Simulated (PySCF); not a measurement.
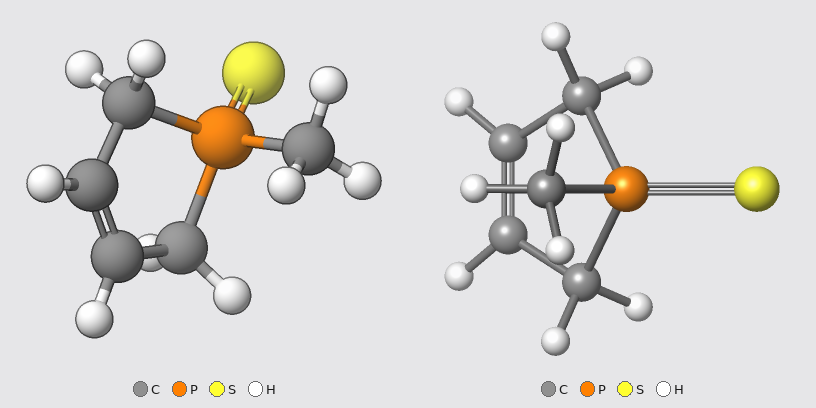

Two views of one molecule.

The computed structure is the end point of a GFN2-xTB optimisation. No frequency run is at hand to confirm it as a minimum.

Description:

It has 16 atoms: 5 carbon, 9 hydrogen, 1 phosphorus and 1 sulfur (C₅H₉PS). Its SMILES string is `CP1(=S)CC=CC1`. Independent rings (smallest set): 1 of 5 members. Among its groups: alkene. The point group is Cs. Coordination, clear cases only: 3 C tetrahedral; 2 C trigonal planar.

More results for the same structure follow; atom numbers are the same in all pictures, views and colours differ.

**Quadrupole coupling**

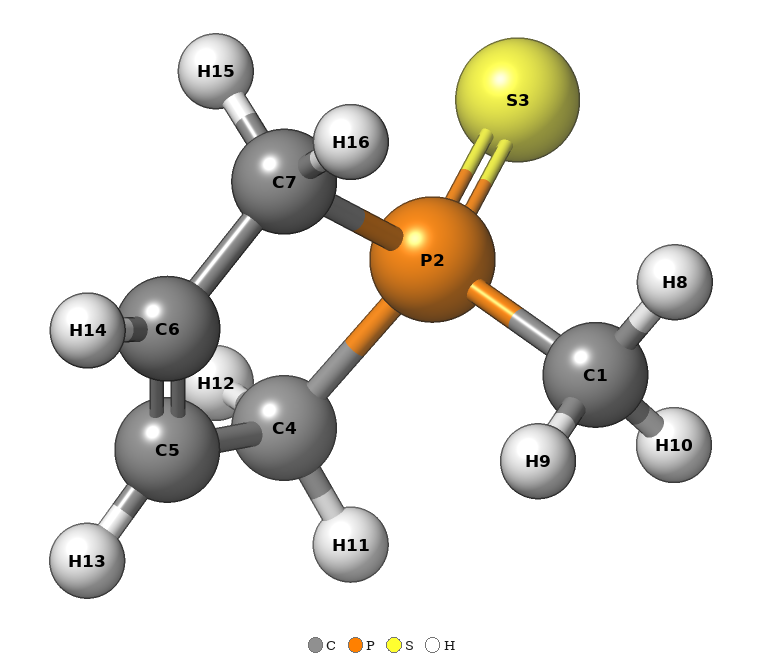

No frequency run is at hand to confirm it as a minimum. Electric field gradients from the ground-state density, B3LYP/pcJ-1 (PySCF 2.14.0), non-relativistic apart from any core potentials.

Give the largest field-gradient component, the quadrupole coupling constant and the asymmetry for 33S at S3 (Q = −67.81 mb).

```csv
atom,V_zz (a.u.),e²qQ/h (MHz),η
S3,2.307,−36.8,0.07
```

**Dipole moment**

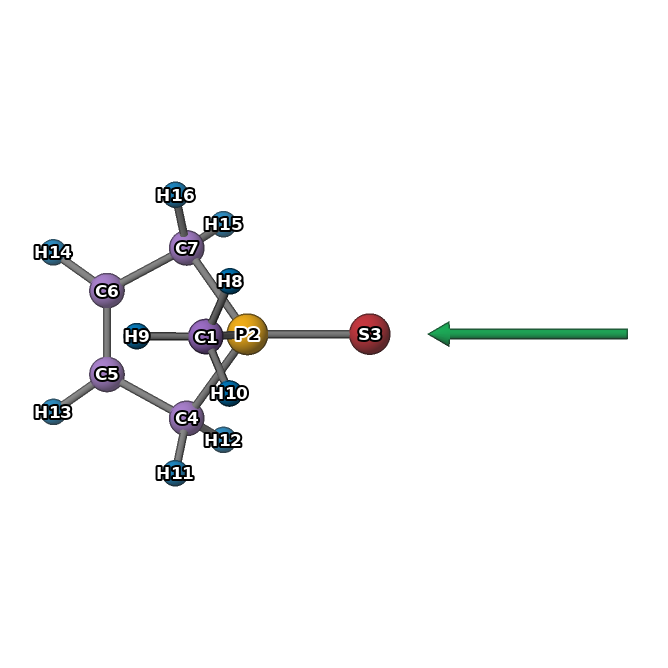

The arrow beside the molecule shows the direction of the dipole moment, from the negative to the positive end (its length means nothing). No frequency run is at hand to confirm it as a minimum. Properties computed with B3LYP/pcJ-1, gas phase (PySCF 2.14.0).

> How large is the dipole moment?

4.66 D; it points from the side of S3 to the side of H13, H14 (the outermost atoms at the two ends).

**Spin–spin coupling**

No frequency run is at hand to confirm it as a minimum. Method: B3LYP/pcJ-1 indirect spin-spin coupling, non-relativistic, gas phase (PySCF 2.14.0). Isotopes: 13C, 1H, 31P, 33S.

Give the spin–spin coupling constants of these pairs, with the number of bonds between them: P2/H15, P2/C5, P2/H9, P2/H13.

| pair | bonds apart | J (Hz) |
| --- | --- | --- |
| P2, H15 | 2 | −3.9 |
| P2, C5 | 2 | 10.2 |
| P2, H9 | 2 | −4.6 |
| P2, H13 | 3 | 28.4 |

The geometry is semi-empirical. Around P such bond lengths and angles can be off by a tenth of an ångström or more and by several degrees, and values that hang on the shape move with them.

Time and hardware: the B3LYP/pcJ-1 indirect spin-spin coupling run behind this (16 atoms in its input) took 79 s (wall time) on one thread of Intel Xeon 6975P-C, with a peak memory of 1.2 GiB. The host was shared with other jobs.
